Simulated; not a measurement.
**BPd3C (built on the sites of a database entry of AlPt3C): following an unstable mode**

Wanted: the energy along a soft mode of BPd3C (built on the sites of a database entry of AlPt3C) and the structure at the end.

Calculated with an electronic-structure code; DFT PBEsol, scalar-relativistic, plane waves, PAW.

The structure was built from a prototype and need not be the compound's stable phase.

### Step 1. The structure

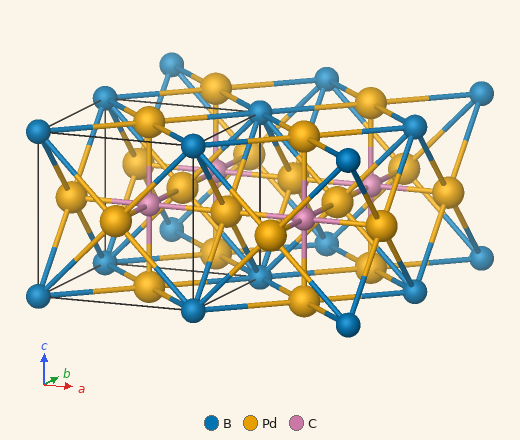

The starting structure, seen slightly off an axis (boron blue, palladium orange, carbon pink). 2×2×1 cells are drawn. Some periodic images of atoms are drawn too.

### Step 2. Response at finite wavevector

The cell comes from relaxations at this level that are not shown. Stability and thermal properties need the whole zone. Linear response on a 2×2×2 q mesh gives force constants as far as a supercell of that size would.

The input, input.yaml:

```yaml
crystal:
  lattice:
    - [4.0038716247, 0.0, 0.0]
    - [0.0, 4.0038716247, 0.0]
    - [0.0, 0.0, 4.0038716247]
  atoms:
    - { symbol: B, position: [0.0, 0.0, 0.0] }
    - { symbol: Pd, position: [0.0, 0.5, 0.5] }
    - { symbol: Pd, position: [0.5, 0.0, 0.5] }
    - { symbol: Pd, position: [0.5, 0.5, 0.0] }
    - { symbol: C, position: [0.5, 0.5, 0.5] }
kpoints:
  mp_grid: { grid: [8, 8, 8] }
hamiltonian:
  xc: pbesol
scf:
  occupations: { method: methfessel_paxton, width: 0.15 }
output:
  eigenvalues: true
phonons:
  method: dfpt
  qmesh: [2, 2, 2]
  temperatures: { t_max: 1000, t_step: 50 }
  qpath:
    path:
      - [[0.0, 0.0, 0.0], [0.0, 0.5, 0.0], [0.5, 0.5, 0.0], [0.0, 0.0, 0.0], [0.5, 0.5, 0.5], [0.0, 0.5, 0.0]]
      - [[0.5, 0.5, 0.5], [0.5, 0.5, 0.0]]
    npoints: 10
```

Started as:

```sh
dft run input.yaml --threads 8 --pin off --max-ram 14336MiB --backend cpu --events-out ev --progress --plain --runs-dir out
```

Numbers of over 12 decimals in the logs are rounded to 6 here.

Output:

```text
Engine: dft, aarch64-unknown-linux-gnu
Pseudopotentials: kind: paw
Pseudopotential: B, paw, valence charge 3, recommended cutoff 420 eV (normal), B.paw
Pseudopotential: Pd, paw, valence charge 18, recommended cutoff 420 eV (normal), Pd.paw
Pseudopotential: C, paw, valence charge 4, recommended cutoff 420 eV (normal), C.paw
Functional definition: PBEsol
  exchange = pbesol_x
  correlation = pbesol_c
Crystal: 5 atoms, lattice volume = 64.186 Å³
Basis set: ecut = 420 eV, 1237 PW (Γ), exchange–correlation on 54×54×54 points (8 copies of the dense FFT grid, shifted against one another)
Bands: 37, of which v1, the nominal top of the filled ones, is band 31 counted from 1 (30 counted from 0)
Symmetry: 48 space group operations
k-points: 35 of 512
Non-local potential: B, projectors of the file, l = 0: 2, l = 1: 2, l = 2: 1
Non-local potential: Pd, projectors of the file, l = 0: 2, l = 1: 2, l = 2: 2, l = 3: 1
Non-local potential: C, projectors of the file, l = 0: 2, l = 1: 2, l = 2: 1
PAW form: soft (Blöchl's): semilocal exchange-correlation on the pseudo side does not see the compensation charge
PAW frozen core: B, regenerated for the run's functional, and the local potential with it (the file was generated under x = pbe(κ = 0.804, μ = 0.219515), c = pbe(β = 0.066725))
PAW frozen core: Pd, regenerated for the run's functional, and the local potential with it (the file was generated under x = pbe(κ = 0.804, μ = 0.219515), c = pbe(β = 0.066725))
PAW frozen core: C, regenerated for the run's functional, and the local potential with it (the file was generated under x = pbe(κ = 0.804, μ = 0.219515), c = pbe(β = 0.066725))
PAW one-centre angular grid: B, 110 points (default); XC on 64 Gauss nodes
PAW one-centre angular grid: Pd, 590 points (default); XC on 64 Gauss nodes
PAW one-centre angular grid: C, 110 points (default); XC on 64 Gauss nodes
Initial density: superposition of atomic densities (neutral atoms: chi_scale 0, normalization atom), corrected by the library's trained network
Initial wavefunctions: pseudopotential atomic-orbital guess
Functional: x = pbesol(κ = 0.804, μ = 0.123457), c = pbesol(β = 0.046)
SCF iter   1: F=—  HF=-21114.768589 eV  |F-HF|=—  |Δ(HF+E_count)|=         —  Δρ=1.22e-2  dr2=1.20e-1  ethr=1.77e-3  ⟨swp⟩=5.0  Hψ=4912  notcnv=0
preconditioner: auto → Kerker (q_TF=auto, 2.705 Å⁻¹)  [metal: Δε(μ)=0.052 eV  Ē_g=7.855 eV  σ=0.150 eV  W_gap=0.28  n_scr=18 (ndim 8)  ℏωp=28.2 eV  f_vac=0.000  D(μ)=3.15/eV (n_scr^D=26)]
SCF iter   2: F=—  HF=-21114.748699 eV  |F-HF|=—  |Δ(HF+E_count)|=   1.99e-2  S|Δr|=    0.00e0  Δρ=6.81e-3  dr2=4.10e-2  ethr=1.97e-4  ⟨swp⟩=1.0  Hψ=1575  notcnv=0
SCF iter   3: F=—  HF=-21114.738737 eV  |F-HF|=—  |Δ(HF+E_count)|=   9.96e-3  S|Δr|=    0.00e0  Δρ=7.69e-4  dr2=2.61e-4  ethr=6.72e-5  ⟨swp⟩=2.0  Hψ=1776  notcnv=0
SCF iter   4: F=—  HF=-21114.738691 eV  |F-HF|=—  |Δ(HF+E_count)|=   4.55e-5  S|Δr|=    0.00e0  Δρ=2.64e-4  dr2=5.01e-5  ethr=4.27e-7  ⟨swp⟩=2.1  Hψ=1989  notcnv=0
SCF iter   5: F=—  HF=-21114.738683 eV  |F-HF|=—  |Δ(HF+E_count)|=   8.36e-6  S|Δr|=    0.00e0  Δρ=5.59e-5  dr2=1.62e-6  ethr=8.22e-8  ⟨swp⟩=2.4  Hψ=1840  notcnv=0
SCF iter   6: F=—  HF=-21114.738690 eV  |F-HF|=—  |Δ(HF+E_count)|=   6.98e-6  S|Δr|=    0.00e0  Δρ=1.48e-5  dr2=2.08e-7  ethr=2.66e-9  ⟨swp⟩=2.0  Hψ=1619  notcnv=0  defer=1
SCF iter   7: F=—  HF=-21114.738690 eV  |F-HF|=—  |Δ(HF+E_count)|=   1.95e-8  S|Δr|=    0.00e0  Δρ=3.29e-6  dr2=6.20e-9  ethr=3.40e-10  ⟨swp⟩=1.7  Hψ=1510  notcnv=0  defer=1
SCF iter   8: F=—  HF=-21114.738690 eV  |F-HF|=—  |Δ(HF+E_count)|=  2.69e-10  S|Δr|=    0.00e0  Δρ=5.64e-7  dr2=1.38e-10  ethr=1.02e-11  ⟨swp⟩=1.6  Hψ=1435  notcnv=0  defer=1
SCF iter   9: F=-21114.738690 eV  HF=-21114.738690 eV  |F-HF|=1.09e-11  |Δ(HF+E_count)|=  1.09e-11  S|Δr|=    0.00e0  Δρ=1.04e-7  dr2=7.14e-12  ethr=1.00e-12  ⟨swp⟩=9.4  Hψ=6035  notcnv=0
SCF 1 converged in 9 iterations: F = -21114.738690 eV  dr2 = 7.14e-12
  greatest PAW one-centre occupation: 0.999 electrons in one spin orbital (limit 2), on the Pd atom at site 2 (counted from 0), in its partial waves of l = 0
phonons: the bands overlap, so this run is a metal and interpolates without the dipole-dipole term. If the crystal is really an insulator or semiconductor, its LO-TO splitting is missing
NSCF: frozen V_eff on 35 k-points
WARN: eigensolver did not converge (k=4): 1 band(s) unlocked after 20 sweeps at ethr=1.36e-12 eV (storage-precision floor; scheduled 1.00e-12 eV) (lowest unlocked band 36, counted from 0; max residual 4.67e-6 eV among the unlocked bands, 4.67e-6 eV over every band; other slots of this pass that fall short are told together in one closing line; warning suppressed until the next SCF loop or pass starts)
NSCF: frozen V_eff on 125 k-points
DFPT response loops at q = (0, 0, 0) (fractional): preconditioner auto → Kerker (q_TF=auto, 2.705 Å⁻¹) (partly filled bands, converged f_vac=0.000); β = 1.00, the filter's whole step (`scf.mixing.beta` (0.50) is not read by the response loops under this deck's `scf.mixing.preconditioner`; to damp them name `kerker` or `kerker_dos`, under which they read `scf.mixing.beta`, and type it under 1.00, their step now; both keys bind the ground state too); Broyden in place of MSR1
NSCF: frozen V_eff on 250 k-points
DFPT response loops at q = (0, 0, -0.5) (fractional): mixed as the last ones told, above
NSCF: frozen V_eff on 250 k-points
DFPT response loops at q = (0, -0.5, -0.5) (fractional): mixed as the last ones told, above
NSCF: frozen V_eff on 250 k-points
DFPT response loops at q = (-0.5, -0.5, -0.5) (fractional): mixed as the last ones told, above
SCF converged after 9 iterations
Stability not checked: this state was not tested for a lower state beside it, because cold or Methfessel-Paxton smearing, or corrected tetrahedra, fill the levels in a way that the test cannot read (fill_not_monotonic; see scf.lower_state_search)
Free energy (F): -21114.738690 eV
Harris-Foulkes:  -21114.738690 eV  (|F-HF|=1.09e-11)
Internal energy: -21114.742141 eV  (E = F + TS)
E sigma→0 (E₀):  -21114.739553 eV
Entropy (-TS):   0.003451 eV (0.690 meV/atom)
Fermi energy:    16.123938 eV
--- Per-component energies (eV) ---
  E_band       = -595.536762
  E_kinetic    = 1664.957786
  E_local      = -6972.479147  (includes V_loc(G=0)·N_el)
  E_nonlocal   = 699.129395
  E_hartree    = 2867.990008
  E_xc         = -578.723481
  E_vxc        = -725.825512  (∫ρ·V_xc dr)
  E_paw        = -11224.935390  (= ΣΔE_a)
  E_vpaw       = -997.300174  (= ΣTr[D̂ρ^β])
  E_aug_tail   = 0.000637  (compensation charges beyond the density's cutoff)
  E_ewald      = -7571.625333
  E_core_change = 0.943384  (= ΣΔE_core)
  E_smearing   = 0.003451  (= −TS)
  E_closure    = 0.000000  (closes the sum)
  Σ components = -21114.738690   (vs F -21114.738690, Δ=0.00e0)
--- Band table (eV; the first three rows and the last of 35) ---
  k-point 0: bands = [... 27 lower, 15.0689, 15.0689, 15.0689, 15.2073, 16.8770, 16.8770, 16.8770, 17.0067, ... 2 higher]
  k-point 1: bands = [... 27 lower, 15.0691, 15.1081, 15.2592, 15.2592, 16.4705, 17.0806, 17.0806, 17.7518, ... 2 higher]
  k-point 2: bands = [... 27 lower, 14.8288, 15.0696, 15.7065, 15.7065, 16.6550, 17.5778, 17.5778, 18.3793, ... 2 higher]
  k-point 34: bands = [... 27 lower, 14.1610, 14.9808, 14.9808, 14.9808, 15.5653, 18.4970, 18.4970, 18.4970, ... 2 higher]
--- Phonons (Γ-DFPT): 4 representative perturbations + reference (Σ response iterations 14) ---
  ASR residual: 6.262e-5 → 0.000e0 eV/Å²; symmetrization residual: 4.958e-6 eV/Å²
  ASR residual per site (eV/Å²): 1.85e-5 6.26e-5 6.26e-5 6.26e-5 2.98e-5
  Γ frequencies (cm⁻¹): -294.90 -294.90 -294.90 -98.08 -98.08 -98.08 0.00 0.00 0.00 57.09 57.09 57.09 453.38 453.38 453.38
--- Phonons (arbitrary-q DFPT): 4 irreducible q on the 2×2×2 mesh ---
  q = [0.0000, 0.0000, 0.0000] (star 1, of the zone-centre solve; hermiticity 5.14e-7, symmetrization 1.16e-12): -294.90 -294.90 -294.90 -98.08 -98.08 -98.08 -0.00 -0.00 0.00 57.09 57.09 57.09 453.38 453.38 453.38
  q = [0.0000, 0.0000, -0.5000] (star 3, 9 solved perturbations in 975 linear systems a pass and spin channel, the states on 125 of 512 k-point pairs; hermiticity 4.79e-7, symmetrization 5.40e-12): -280.51 -280.51 -161.07 -126.96 -103.05 -103.05 -102.56 -79.90 -79.90 99.92 99.92 219.64 458.88 458.88 688.29
  q = [0.0000, -0.5000, -0.5000] (star 3, 9 solved perturbations in 975 linear systems a pass and spin channel, the states on 125 of 512 k-point pairs; hermiticity 3.61e-7, symmetrization 5.26e-12): -272.50 -237.59 -237.59 -135.14 -116.44 -114.56 -114.56 -57.74 -57.74 128.41 191.02 257.74 466.33 704.40 704.40
  q = [-0.5000, -0.5000, -0.5000] (star 1, 4 solved perturbations in 350 linear systems a pass and spin channel, the states on 125 of 512 k-point pairs; hermiticity 7.03e-9, symmetrization 5.00e-12): -252.92 -252.92 -252.92 -119.25 -119.25 -119.25 107.46 107.46 107.46 188.13 188.13 305.64 712.03 712.03 712.03
  sum rule: each row above includes the acoustic sum rule's correction from the zone centre's row sums; it moved no ω² by more than (0.82 cm⁻¹)²
  mesh force constants: q→R imaginary residual 3.77e-18; ASR residual 6.262e-5 → 0.000e0 eV/Å²; symmetrization residual 2.842e-14 eV/Å²
  interpolated dispersion: 62 rows × 15 modes
  density of states and harmonic sums: on the 16×16×16 q-mesh, interpolated from the force constants of a 2×2×2 supercell (no non-analytic term)
  largest difference from the sums on the solved wave vectors: F 5.22e-3 eV, S 6.56e-6 and C_V 1.29e-5 eV/K
  zero-point energy: 0.143847 eV/cell   skipped modes (ω ≤ 0): 1390, of them read as no rigid motion or as one in doubt: 1387 (8.514e0 modes/cell left out, lowest -294.90 cm⁻¹)   left out of the sums: 5.68e-1 of the cell's modes: C_V's classical limit lies that fraction below 3 k_B per atom; for a crystal, a wire or a layer, F and S can be off by more, and a phonons.interpolated_qmesh denser along its periods is the remedy for the sampling
```

The job ended after 91 s (8 threads of Arm Neoverse V2, shared host; peak memory 1.1 GiB).

Numbers from this step:

| Quantity | Value |
| --- | --- |
| volume per atom | 12.84 Å³ |
| gap on the k-mesh | 0 eV |
| sum-rule residual before enforcement | 6.26e-5 eV/Å² |
| lowest frequency on the path | -294.9 cm⁻¹ |
| point group | m-3m |
| highest frequency on the path or at a solved wavevector | 712.0 cm⁻¹ |
| highest optical mode at the zone centre (no LO-TO term) | 453.4 cm⁻¹ |
| lowest optical zone-centre mode | -294.9 cm⁻¹ |
| lowest mode on the q mesh (acoustic modes at Γ apart) | -294.9 cm⁻¹ |

Frequencies (cm⁻¹) solved at each irreducible wavevector; negative means imaginary. Frequencies by wavevector, by row:

```tsv
q in reciprocal lattice units	star	mode 1	mode 2	mode 3	mode 4	mode 13	mode 14	mode 15
0 0 0	1	-294.9	-294.9	-294.9	-98.1	453.4	453.4	453.4
0 0 -0.5	3	-280.5	-280.5	-161.1	-127	458.9	458.9	688.3
0 -0.5 -0.5	3	-272.5	-237.6	-237.6	-135.1	466.3	704.4	704.4
-0.5 -0.5 -0.5	1	-252.9	-252.9	-252.9	-119.2	712	712	712
```

Interpolated from a 2×2×2 q mesh, rough between the solved points. Phonon branches along the path, in cm⁻¹:

```tsv
point	branch 1	branch 2	branch 3	branch 4	branch 12	branch 13	branch 14	branch 15
Γ	-295	-295	-295	-98	57	453	453	453
X	-280	-280	-161	-127	220	459	459	688
M	-272	-238	-238	-135	258	466	704	704
Γ	-295	-295	-295	-98	57	453	453	453
R	-253	-253	-253	-119	306	712	712	712
X	-280	-280	-161	-127	220	459	459	688
jump to R	-253	-253	-253	-119	306	712	712	712
M	-272	-238	-238	-135	258	466	704	704
```

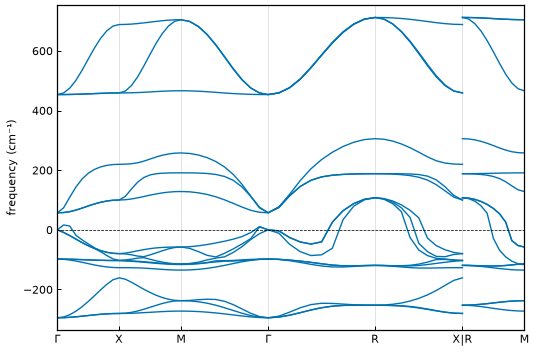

Phonon branches along the path.

Symmetry leaves 4 wavevectors to solve. The lowest mode among them, the acoustic zeros apart, lies at Γ and is imaginary, 294.9i cm⁻¹, so the energy falls along it.

### Step 3. The mode frozen in, largest atomic shift 0 Å

The mode followed lies at q = (0, 0, -0.5) with frequency 280.5i cm⁻¹ and is 2-fold degenerate, one of the unstable modes though not the softest. At small amplitude the distorted cell has space group no. 63 by a symmetry search on the positions. The undistorted cell that holds it gives the zero of energy on the same k mesh.

System of this step: BPd3C (built on the sites of a database entry of AlPt3C). The structure is cubic, space group Pm-3m (No. 221). Conventional cell: a = 4.004 Å, b = 4.004 Å, c = 4.004 Å, α = 90.00°, β = 90.00°, γ = 90.00°. B has 12 Pd at 2.83 Å nearest. Nearest to Pd lie 2 C at 2.00 Å and 8 Pd at 2.83 Å and 4 B at 2.83 Å. C has 6 Pd at 2.00 Å nearest. Farther neighbours are not listed.

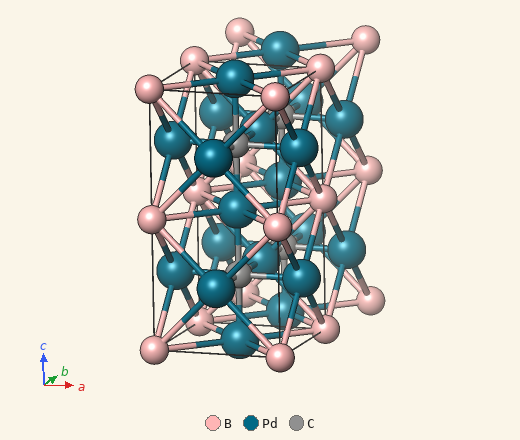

The cell of this step (boron pink, palladium blue, carbon grey). 1×2×1 cells are drawn. Some periodic images of atoms are drawn too.

The input, input.yaml:

```yaml
crystal:
  lattice:
    - [4.0038716247, 0.0, 0.0]
    - [0.0, 4.0038716247, 0.0]
    - [0.0, 0.0, 8.0077432494]
  atoms:
    - { symbol: B, position: [0.0, 0.0, 0.5] }
    - { symbol: B, position: [0.0, 0.0, 0.0] }
    - { symbol: Pd, position: [0.0, 0.5, 0.25] }
    - { symbol: Pd, position: [0.0, 0.5, 0.75] }
    - { symbol: Pd, position: [0.5, 0.0, 0.25] }
    - { symbol: Pd, position: [0.5, 0.0, 0.75] }
    - { symbol: Pd, position: [0.5, 0.5, 0.0] }
    - { symbol: Pd, position: [0.5, 0.5, 0.5] }
    - { symbol: C, position: [0.5, 0.5, 0.25] }
    - { symbol: C, position: [0.5, 0.5, 0.75] }
kpoints:
  mp_grid: { grid: [8, 8, 4] }
hamiltonian:
  xc: pbesol
scf:
  occupations: { method: methfessel_paxton, width: 0.15 }
output:
  forces: true
  stress: true
  eigenvalues: true
```

Output:

```text
[...]
Crystal: 10 atoms, lattice volume = 128.372 Å³
Basis set: ecut = 420 eV, 2475 PW (Γ), exchange–correlation on 54×54×108 points (8 copies of the dense FFT grid, shifted against one another)
Bands: 74, of which v1, the nominal top of the filled ones, is band 61 counted from 1 (60 counted from 0)
Symmetry: 32 space group operations
[...]
k-points: 45 of 256
[...]
k-point 0: bands = [... 57 lower, 15.0689, 15.0703, 15.2073, 16.2874, 16.2874, 16.8771, 16.8771, 16.8771, ... 9 higher]
  k-point 1: bands = [... 57 lower, 15.1081, 15.2592, 15.2592, 16.1226, 16.1226, 16.4706, 16.8565, 17.0807, ... 9 higher]
  k-point 2: bands = [... 57 lower, 15.0696, 15.7065, 15.7065, 15.7065, 15.7065, 16.6550, 16.6550, 17.5778, ... 9 higher]
  k-point 44: bands = [... 57 lower, 14.5530, 15.6067, 15.6067, 15.6067, 15.6067, 17.2018, 17.2018, 17.9799, ... 9 higher]
[key lines of the parts left out:]
SCF converged after 7 iterations
Free energy (F): -42229.477380 eV
Fermi energy:    16.123958 eV
P = ⅓ Tr σ = 0.0028 GPa (0.028 kbar)
```

Elapsed: 2.5 s, on 8 threads; peak memory 0.84 GiB; 19 s of CPU time.

Numbers from this step:

- pressure: 0.002781 GPa
- energy from the undistorted cell: 0 meV/atom

The run ends at a pressure of 0.00 GPa.

### Step 4. The mode frozen in, largest atomic shift 0.6 Å

The atoms are moved along the unstable eigenvector, the largest shift by 0.6 Å, with the cell fixed.

input.yaml, the sections that differ from step 3:

```yaml
crystal:
  lattice:
    - [4.0038716247, 0.0, 0.0]
    - [0.0, 4.0038716247, 0.0]
    - [0.0, 0.0, 8.0077432494]
  atoms:
    - { symbol: B, position: [0.1059634545, 0.1059634545, 0.5] }
    - { symbol: B, position: [-0.1059634545, -0.1059634545, 0.0] }
    - { symbol: Pd, position: [0.0, 0.5, 0.25] }
    - { symbol: Pd, position: [0.0, 0.5, 0.75] }
    - { symbol: Pd, position: [0.5, 0.0, 0.25] }
    - { symbol: Pd, position: [0.5, 0.0, 0.75] }
    - { symbol: Pd, position: [0.5081200557, 0.5081200557, 0.0] }
    - { symbol: Pd, position: [0.4918799443, 0.4918799443, 0.5] }
    - { symbol: C, position: [0.5, 0.5, 0.25] }
    - { symbol: C, position: [0.5, 0.5, 0.75] }
# kpoints, hamiltonian, scf, output: as in step 3
```

Output:

```text
[...]
Crystal: 10 atoms, lattice volume = 128.372 Å³
Basis set: ecut = 420 eV, 2475 PW (Γ), exchange–correlation on 54×54×108 points (8 copies of the dense FFT grid, shifted against one another)
Bands: 74, of which v1, the nominal top of the filled ones, is band 61 counted from 1 (60 counted from 0)
Symmetry: 8 space group operations
[...]
k-points: 63 of 256
[...]
k-point 0: bands = [... 57 lower, 15.0553, 15.0710, 15.0769, 16.1329, 16.2117, 16.5915, 16.9303, 17.0769, ... 9 higher]
  k-point 1: bands = [... 57 lower, 15.0558, 15.1014, 15.1925, 15.9704, 16.0508, 16.5178, 16.5969, 17.5802, ... 9 higher]
  k-point 2: bands = [... 57 lower, 15.0555, 15.5569, 15.5569, 15.6421, 15.6421, 16.5462, 16.5462, 18.0727, ... 9 higher]
  k-point 62: bands = [... 57 lower, 14.3805, 15.6610, 15.6610, 15.7065, 15.7065, 17.3268, 17.3268, 17.9639, ... 9 higher]
[key lines of the parts left out:]
SCF converged after 7 iterations
Free energy (F): -42230.383800 eV
Fermi energy:    16.181992 eV
P = ⅓ Tr σ = 3.6513 GPa (36.513 kbar)
```

Run time: 3.8 s. Hardware: 8 threads; peak memory 0.93 GiB.

Numbers from this step:

```yaml
pressure: 3.651 GPa
energy_from_the_undistorted_cell: -90.67 meV/atom
```

The energy, extrapolated to zero smearing, is -90.67 meV/atom against the undistorted cell.

The run ends at a pressure of 3.65 GPa, with forces up to 0.91 eV/Å.

### Step 5. Energy along the mode, all amplitudes (two of the runs are shown above)

An imaginary frequency means negative curvature, so the energy should fall and then rise again as anharmonic terms take over.

This step gave:

```yaml
depth_at_the_lowest_point_sampled: 90.67 meV/atom
largest_atomic_shift_at_that_point: 0.6 Å
```

Energy from the parent against largest atomic shift:

```tsv
largest atomic shift (Å)	energy from the parent (meV/atom)
0.000	0
0.040	-0.529
0.080	-2.11
0.140	-6.41
0.220	-15.6
0.320	-31.9
0.450	-58.7
0.600	-90.7
```

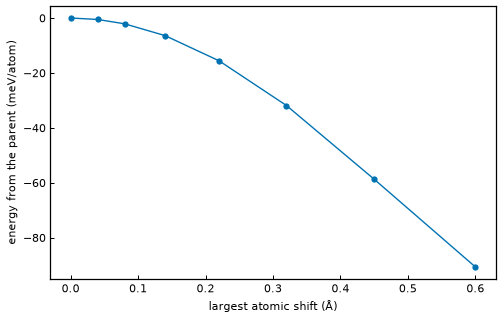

Energy from the parent against largest atomic shift.

Displacement at unit largest shift by atom:

```tsv
atom	x (Å)	y (Å)	z (Å)	size
B1	0.707	0.707	0.000	1.000
B2	-0.707	-0.707	0.000	1.000
Pd3	0.000	0.000	0.000	0.000
Pd4	0.000	0.000	0.000	0.000
Pd5	0.000	0.000	0.000	0.000
Pd6	0.000	0.000	0.000	0.000
Pd7	0.054	0.054	0.000	0.076
Pd8	-0.054	-0.054	0.000	0.076
C9	0.000	0.000	0.000	0.000
C10	0.000	0.000	0.000	0.000
```

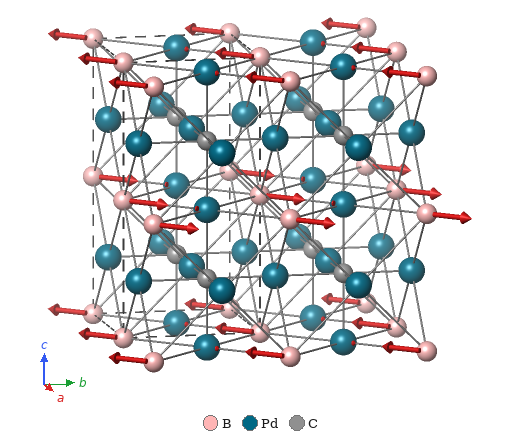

Displacement at unit largest shift as arrows, the longest 1.000 Å. 2×2×1 cells are drawn. Some periodic images of atoms are drawn too.

The lowest of the steps tried is the last one, at 0.6 Å, 90.7 meV/atom below the parent; the bottom of the well need not coincide with a step.

(Continued in part 2 of 2.)

[Logs are printed without paths, hosts, clocks, repeated set-up lines and the standing remarks that a program may print on its own settings, such as how far it seeks lower states.]

[Hosts, paths, dates, database ids (printed as entryN), source tags and the programs' standing remarks are cut or masked in the printed files.]
